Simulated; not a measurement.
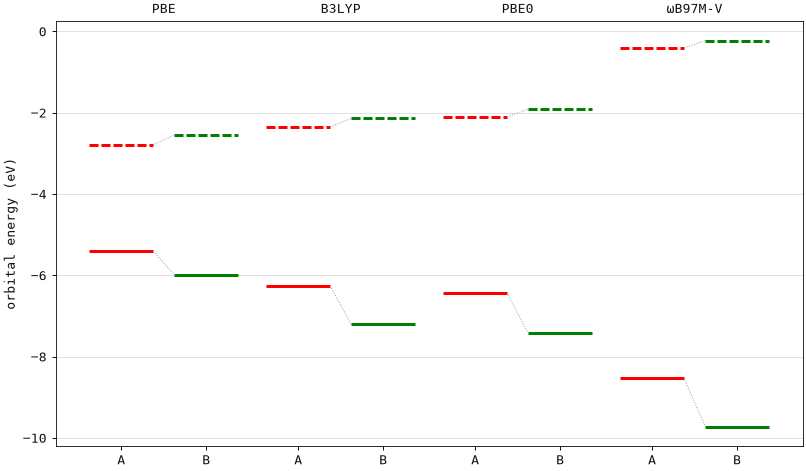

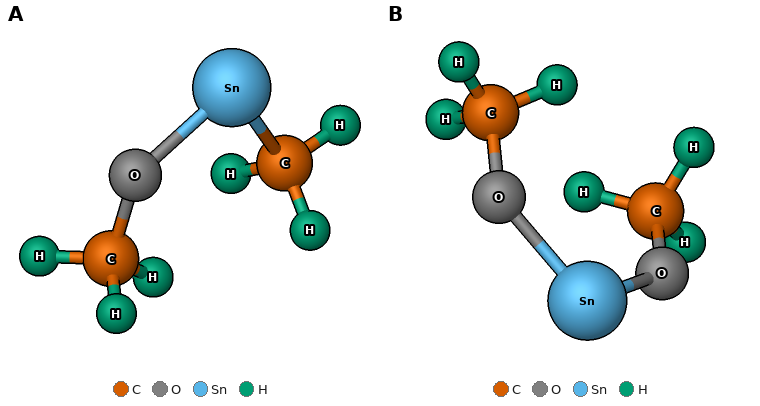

One change: A, C₂H₆OSn (SMILES C[O][Sn][CH3]), becomes B, C₂H₆O₂Sn (SMILES C[O][Sn][O]C). CH₃ on Sn is replaced by CH₃O (bound through O). HOMO (solid) and LUMO (dashed) computed in def2-TZVPP at PBE0-D4/def2-TZVP geometries, both minima by their frequencies, gas phase.

What does the change do to HOMO and LUMO?

Answer. PBE: the HOMO falls by 0.58 eV, the LUMO rises by 0.23 eV, and the separation goes from 2.62 to 3.44 eV. B3LYP: the HOMO falls by 0.95 eV, the LUMO rises by 0.21 eV, and the separation goes from 3.91 to 5.07 eV. PBE0: the HOMO falls by 1.00 eV, the LUMO rises by 0.19 eV, and the separation goes from 4.33 to 5.52 eV. ωB97M-V: the HOMO falls by 1.20 eV, the LUMO rises by 0.18 eV, and the separation goes from 8.12 to 9.50 eV.

Do the functionals agree on the effect?

Answer. They agree on the direction for both levels; the HOMO shift lies between −1.20 and −0.58 eV and the LUMO shift between 0.18 and 0.23 eV, while the separations themselves differ by up to 6.1 eV between functionals.

Note: core potentials past krypton; spin-orbit coupling is left out, and with Sn it can shift these values; one conformer of each flexible molecule.
